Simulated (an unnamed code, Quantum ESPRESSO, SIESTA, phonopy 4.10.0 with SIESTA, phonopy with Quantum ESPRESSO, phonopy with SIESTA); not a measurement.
# Ba3Zn (Fm-3m): modes at Γ in several programs, part 2 of 2

Wanted: relaxed cell and Γ modes of Ba3Zn (Fm-3m), from more than one program.

Quantum ESPRESSO 7.5; DFT PBE, plane waves, GBRV ultrasoft pseudopotentials (first level; the others are named where they enter).

So far. Step 2 (A probe with smearing): No gap opens on this mesh, so smearing is kept; the start stands at -0.94 GPa. Step 5 (Force constants by phonopy, Quantum ESPRESSO PBE (own …): The lowest optical mode at Γ lies at 22 cm⁻¹.

The structure was built from a prototype and need not be the compound's stable phase.

### Step 7. Displaced cells, SIESTA PBE TZP

Strictly confined atomic orbitals (TZP) keep the basis small; forces then carry an error of the basis and a ripple from the real-space grid.

This step: DFT PBE, numerical atomic orbitals (TZP), PseudoDojo norm-conserving pseudopotentials converted to PSML (SIESTA 5.4.2).

File forces.py:

```python
import os
import numpy as np
from ase.io import read, write
from ase.units import Rydberg
from ase.calculators.siesta import Siesta
from ase.calculators.siesta.parameters import Species
from glob import glob

def calculator(label):
    return Siesta(label='siesta', directory=label, command='mpirun -n 4 siesta < PREFIX.fdf > PREFIX.out', xc='PBE', basis_set='TZP',
                  energy_shift=0.02 * Rydberg, mesh_cutoff=800 * Rydberg, spin='non-polarized', pseudo_path=os.path.abspath('pseudo'), symlink_pseudos=True,
                  species=[Species(symbol=e, basis_set='TZP', pseudopotential=e + '.psml') for e in ['Zn', 'Ba']],
                  fdf_arguments={'kgrid.MonkhorstPack': ['8 0 0 0.0', '0 8 0 0.0', '0 0 8 0.0'], 'SCF.DM.Tolerance': 1e-6, 'MaxSCFIterations': 200, 'SCF.MustConverge': True,
                                 'ElectronicTemperature': '0.1 eV', 'SCF.Mixer.Weight': 0.2, 'SCF.Mixer.History': 8, 'Diag.ParallelOverK': True,
                                 'Grid.CellSampling': ['0.5 0.5 0.0', '0.5 0.0 0.5', '0.0 0.5 0.5']})

forces = []
for name in sorted(glob('POSCAR-*')):
    atoms = read(name, format='vasp')
    atoms.calc = calculator(name.replace('POSCAR', 'disp'))
    forces.append(atoms.get_forces())
    print(name, 'energy', round(atoms.get_potential_energy(), 6), 'eV  largest force', round(float(abs(forces[-1]).max()), 5), 'eV/A', flush=True)
np.save('forces.npy', np.array(forces))
```

File POSCAR:

```
Zn Ba
 1.0000000000000000
    -4.4300888000000018    0.0000000000000000    4.4300888000000027
     0.0000000000000000    4.4300888000000018    4.4300888000000027
    -4.4300888000000018    4.4300888000000018    0.0000000000000000
 Zn  Ba 
   1   3
Direct
  0.0000000000000000  0.0000000000000000 -0.0000000000000000
  0.5000000000000000  0.5000000000000000  0.5000000000000000
  0.7500000000000000  0.7500000000000000  0.7500000000000000
  0.2500000000000000  0.2500000000000000  0.2500000000000000
```

File displace.py:

```python
import phonopy
from phonopy.interface.calculator import read_crystal_structure, write_supercells_with_displacements

cell, info = read_crystal_structure('POSCAR', interface_mode='vasp')
ph = phonopy.Phonopy(cell, supercell_matrix=[1, 1, 1], primitive_matrix='P')
ph.generate_displacements(distance=0.02)
write_supercells_with_displacements('vasp', ph.supercell, ph.supercells_with_displacements)
ph.save('phonopy_disp.yaml')
print(len(ph.supercells_with_displacements), 'displaced supercells of', len(ph.supercell), 'atoms')
```

Run with:

```console
python displace.py
python forces.py
```

The program printed:

```text
POSCAR-001 energy -7966.297517 eV  largest force 0.03035 eV/A
POSCAR-002 energy -7966.296584 eV  largest force 0.09387 eV/A
POSCAR-003 energy -7966.296481 eV  largest force 0.10021 eV/A
```

Numbers from this step:

| Item | Value |
| --- | --- |
| net force left over, by displaced cell | 0.00214, 1.20e-4, 7.90e-4 eV/Å |

The largest force components lie between 0.030 and 0.10 eV/Å.

### Step 8. From forces to phonons, SIESTA PBE TZP

File phonons.py:

```python
import numpy as np
import phonopy

ph = phonopy.load('phonopy_disp.yaml', produce_fc=False, is_nac=False)
f = np.load('forces.npy')
ph.forces = f - f.mean(axis=1, keepdims=True)
ph.produce_force_constants()
ph.symmetrize_force_constants()
ph.run_qpoints([[0, 0, 0]])
print('THz', np.round(ph.qpoints.frequencies[0], 3))
ph.set_irreps([0, 0, 0], degeneracy_tolerance=0.05)
ph.show_irreps()
```

Run with:

```console
python phonons.py
```

The program printed:

```text
THz [0.    0.    0.    2.893 2.893 2.893 4.133 4.133 4.133 4.433 4.433 4.433]

-------------------------------
  Irreducible representations
-------------------------------
q-point: [0. 0. 0.]
Point group: m-3m
Point group at q-point: m-3m

Original rotation matrices:

     1         2         3         4         5         6
 --------  --------  --------  --------  --------  --------
  1  0  0  -1  0  0   1  1  1  -1 -1 -1   0  1  0   0 -1  0
  0  1  0   0 -1  0   0  0 -1   0  0  1   1  0  0  -1  0  0
  0  0  1   0  0 -1  -1  0  0   1  0  0  -1 -1 -1   1  1  1

     7         8         9        10        11        12
 --------  --------  --------  --------  --------  --------
  0  0 -1   0  0  1   0  0  1   0  0 -1  -1  0  0   1  0  0
  1  1  1  -1 -1 -1  -1 -1 -1   1  1  1   0 -1  0   0  1  0
  0 -1  0   0  1  0   1  0  0  -1  0  0   1  1  1  -1 -1 -1

    13        14        15        16        17        18
 --------  --------  --------  --------  --------  --------
 -1 -1 -1   1  1  1   0 -1  0   0  1  0   0  0  1   0  0 -1
  0  0  1   0  0 -1  -1  0  0   1  0  0   0  1  0   0 -1  0
  0  1  0   0 -1  0   0  0 -1   0  0  1  -1 -1 -1   1  1  1

    19        20        21        22        23        24
 --------  --------  --------  --------  --------  --------
 -1  0  0   1  0  0  -1 -1 -1   1  1  1   0 -1  0   0  1  0
  0  0 -1   0  0  1   1  0  0  -1  0  0   1  1  1  -1 -1 -1
  0 -1  0   0  1  0   0  0  1   0  0 -1  -1  0  0   1  0  0

    25        26        27        28        29        30
 --------  --------  --------  --------  --------  --------
  1  0  0  -1  0  0   1  1  1  -1 -1 -1   0  1  0   0 -1  0
 -1 -1 -1   1  1  1   0 -1  0   0  1  0   0  0  1   0  0 -1
  0  1  0   0 -1  0   0  0 -1   0  0  1   1  0  0  -1  0  0

    31        32        33        34        35        36
 --------  --------  --------  --------  --------  --------
  0  0 -1   0  0  1  -1 -1 -1   1  1  1   0 -1  0   0  1  0
[...]
37        38        39        40        41        42
 --------  --------  --------  --------  --------  --------
[...]
43        44        45        46        47        48
 --------  --------  --------  --------  --------  --------
[...]
Transformation matrix:

-0.500  0.000 -0.500
 0.000  0.500  0.500
 0.500  0.500  0.000

Rotation matrices after transformation matrix:

     E         i        C4        S4       C4^2       sgh
 --------  --------  --------  --------  --------  --------
[...]
C4        S4       C4^2       sgh       C2        sgd
 --------  --------  --------  --------  --------  --------
[...]
C4^2       sgh       C2        sgd       C3        S6
 --------  --------  --------  --------  --------  --------
[...]
C2        sgd       C3        S6        C4        S4
 --------  --------  --------  --------  --------  --------
[...]
C3        S6        C2        sgd       C3        S6
 --------  --------  --------  --------  --------  --------
[...]
C4        S4        C3        S6        C4        S4
 --------  --------  --------  --------  --------  --------
[...]
0  1  0   0 -1  0   0  0  1   0  0 -1   0  0  1   0  0 -1
  1  0  0  -1  0  0   1  0  0  -1  0  0   0 -1  0   0  1  0

    C3        S6        C2        sgd       C3        S6
 --------  --------  --------  --------  --------  --------
  0 -1  0   0  1  0  -1  0  0   1  0  0   0 -1  0   0  1  0
  0  0  1   0  0 -1   0  0  1   0  0 -1   0  0 -1   0  0  1
 -1  0  0   1  0  0   0  1  0   0 -1  0   1  0  0  -1  0  0

    C2        sgd       C3        S6        C4        S4
 --------  --------  --------  --------  --------  --------
 -1  0  0   1  0  0   0  1  0   0 -1  0   1  0  0  -1  0  0
  0  0 -1   0  0  1   0  0 -1   0  0  1   0  0 -1   0  0  1
  0 -1  0   0  1  0  -1  0  0   1  0  0   0  1  0   0 -1  0

Character table:

  1 (  -0.000): T1u
    ( 3,   0.0) ( 3, 180.0) ( 1,   0.0) ( 1, 180.0) ( 1, 180.0) ( 1,   0.0)
    ( 1,   0.0) ( 1, 180.0) ( 1, 180.0) ( 1,   0.0) ( 1, 180.0) ( 1,   0.0)
    ( 1, 180.0) ( 1,   0.0) ( 1, 180.0) ( 1,   0.0) ( 0,   0.0) ( 0,   0.0)
    ( 1, 180.0) ( 1,   0.0) ( 0,   0.0) ( 0,   0.0) ( 1,   0.0) ( 1, 180.0)
    ( 0,   0.0) ( 0,   0.0) ( 1, 180.0) ( 1,   0.0) ( 0,   0.0) ( 0,   0.0)
    ( 1,   0.0) ( 1, 180.0) ( 0,   0.0) ( 0,   0.0) ( 1,   0.0) ( 1, 180.0)
    ( 0,   0.0) ( 0,   0.0) ( 1, 180.0) ( 1,   0.0) ( 0,   0.0) ( 0,   0.0)
    ( 1, 180.0) ( 1,   0.0) ( 0,   0.0) ( 0,   0.0) ( 1,   0.0) ( 1, 180.0)

  4 (   2.893): T1u
    ( 3,   0.0) ( 3, 180.0) ( 1,   0.0) ( 1, 180.0) ( 1, 180.0) ( 1,   0.0)
    ( 1,   0.0) ( 1, 180.0) ( 1, 180.0) ( 1,   0.0) ( 1, 180.0) ( 1,   0.0)
    ( 1, 180.0) ( 1,   0.0) ( 1, 180.0) ( 1,   0.0) ( 0,   0.0) ( 0,   0.0)
    ( 1, 180.0) ( 1,   0.0) ( 0,   0.0) ( 0,   0.0) ( 1,   0.0) ( 1, 180.0)
    ( 0,   0.0) ( 0,   0.0) ( 1, 180.0) ( 1,   0.0) ( 0,   0.0) ( 0,   0.0)
    ( 1,   0.0) ( 1, 180.0) ( 0,   0.0) ( 0,   0.0) ( 1,   0.0) ( 1, 180.0)
    ( 0,   0.0) ( 0,   0.0) ( 1, 180.0) ( 1,   0.0) ( 0,   0.0) ( 0,   0.0)
    ( 1, 180.0) ( 1,   0.0) ( 0,   0.0) ( 0,   0.0) ( 1,   0.0) ( 1, 180.0)

  7 (   4.133): T2g
[...]
10 (   4.433): T1u
    ( 3,   0.0) ( 3, 180.0) ( 1,   0.0) ( 1, 180.0) ( 1, 180.0) ( 1,   0.0)
    ( 1,   0.0) ( 1, 180.0) ( 1, 180.0) ( 1,   0.0) ( 1, 180.0) ( 1,   0.0)
    ( 1, 180.0) ( 1,   0.0) ( 1, 180.0) ( 1,   0.0) ( 0,   0.0) ( 0,   0.0)
    ( 1, 180.0) ( 1,   0.0) ( 0,   0.0) ( 0,   0.0) ( 1,   0.0) ( 1, 180.0)
    ( 0,   0.0) ( 0,   0.0) ( 1, 180.0) ( 1,   0.0) ( 0,   0.0) ( 0,   0.0)
    ( 1,   0.0) ( 1, 180.0) ( 0,   0.0) ( 0,   0.0) ( 1,   0.0) ( 1, 180.0)
    ( 0,   0.0) ( 0,   0.0) ( 1, 180.0) ( 1,   0.0) ( 0,   0.0) ( 0,   0.0)
    ( 1, 180.0) ( 1,   0.0) ( 0,   0.0) ( 0,   0.0) ( 1,   0.0) ( 1, 180.0)
```

Worked out from the results:

```yaml
highest_optical_zone_centre_mode_no_lo_to_term: 147.9 cm⁻¹
lowest_optical_zone_centre_mode: 96.51 cm⁻¹
```

No LO-TO term; unit eigenvectors of the mass-weighted matrix. Modes at Γ, with each element's share of the kinetic energy:

```
mode  frequency (cm⁻¹)  symmetry  Zn %  Ba %
   1               0.0       T1u    14    86
   2               0.0       T1u    14    86
   3               0.0       T1u    14    86
   4              96.5       T1u    79    21
   5              96.5       T1u    79    21
   6              96.5       T1u    79    21
   7             137.9       T2g     0   100
   8             137.9       T2g     0   100
   9             137.9       T2g     0   100
  10             147.9       T1u     7    93
  11             147.9       T1u     7    93
  12             147.9       T1u     7    93
```

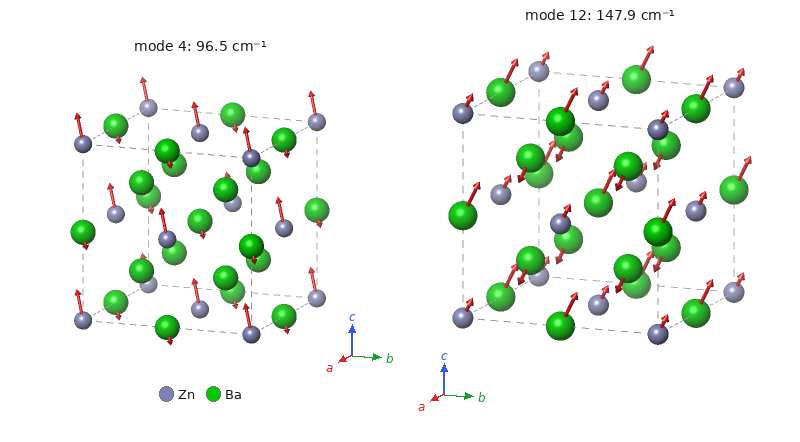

Displacement patterns of modes 4 and 12 at Γ; arrows are exaggerated. Some periodic images of atoms are drawn too.

The highest optical mode goes from 69 cm⁻¹ in the first level to 148 cm⁻¹ in the same cell.

### Step 9. Side by side: Quantum ESPRESSO PBE GBRV ultrasoft 45 (own cell) and SIESTA PBE TZP

Both runs label their modes, so like is set beside like.

The SIESTA run has an energy shift of 0.02 Ry.

Worked out from the results:

* root-mean-square difference: 74.64 cm⁻¹
* largest difference: 78.8 cm⁻¹

Optical modes, paired by symmetry label. Frequencies side by side, by row:

```
q (reciprocal lattice)  mode  Quantum ESPRESSO PBE GBRV ultrasoft 45 (own cell) (cm⁻¹)  SIESTA PBE TZP (cm⁻¹)
                 0 0 0     4                                                     22.14                  96.51
                 0 0 0     5                                                     22.14                  96.51
                 0 0 0     6                                                     22.14                  96.51
                 0 0 0     7                                                     67.36                  137.9
                 0 0 0     8                                                     67.36                  137.9
                 0 0 0     9                                                     67.36                  137.9
                 0 0 0    10                                                     69.07                  147.9
                 0 0 0    11                                                     69.07                  147.9
                 0 0 0    12                                                     69.07                  147.9
```

The largest difference on the solved modes is 78.8 cm⁻¹, 114 % of the first level's highest frequency, on a mode that goes from 69 to 148 cm⁻¹. With one functional a miss of this size is no scatter between programs: it points to the atomic-orbital basis or the pseudopotentials of the second run.

### Step 10. The ladder

Results are set side by side.

Optical modes at the zone centre, no LO-TO term. Levels:

```
                                            level  volume (Å³/atom)  highest (cm⁻¹)  median (cm⁻¹)  lowest optical (cm⁻¹)  imaginary modes
Quantum ESPRESSO PBE GBRV ultrasoft 45 (own cell)             43.47            69.1           67.4                   22.1                0
                                   SIESTA PBE TZP             43.47           147.9          137.9                   96.5                0
```

The highest mode spans 69.1 to 147.9 cm⁻¹ over the rows.

### Step 11. Outcome

```json
{
  "space group after relaxation": "Fm-3m",
  "highest and lowest optical mode, Quantum ESPRESSO PBE GBRV ultrasoft 45 (own cell)": "69 and 22 cm⁻¹",
  "highest and lowest optical mode, SIESTA PBE TZP": "148 and 96 cm⁻¹",
  "highest optical zone-centre mode (no LO-TO term) (first level)": "69.1 cm⁻¹"
}
```

**Reading.** With Quantum ESPRESSO PBE the optical modes of Ba3Zn at the zone centre run from 22 to 69 cm⁻¹, so it is stable at Γ. In the first level's cell, SIESTA PBE TZP misses Quantum ESPRESSO PBE GBRV ultrasoft 45 by 108 % of its highest frequency (root mean square). No phonons were obtained from SIESTA PBE DZP. No row of the table has an imaginary mode at the zone centre; other wavevectors were not solved. These are harmonic frequencies at zero temperature: anharmonic shifts and linewidths and thermal expansion are left out. Spin-orbit coupling is left out, which can matter for the heavy elements here. In a metal the frequencies hang on the k mesh and the smearing, most of all near Kohn anomalies. The structure is a hypothetical one, built on a prototype. The electrons are smeared by 0.1 eV in the forces, which acts like an electron temperature; in a metal or semimetal, modes can move by several per cent with it and with the k mesh.

[Host names and launcher messages were left out of these logs when they were recorded.]

[Logs are printed without paths, hosts, clocks, repeated set-up lines and the standing remarks that a program may print on its own settings, such as how far it seeks lower states.]

[Hosts, paths, dates, database ids (printed as entryN), source tags and the programs' standing remarks are cut or masked in the printed files.]
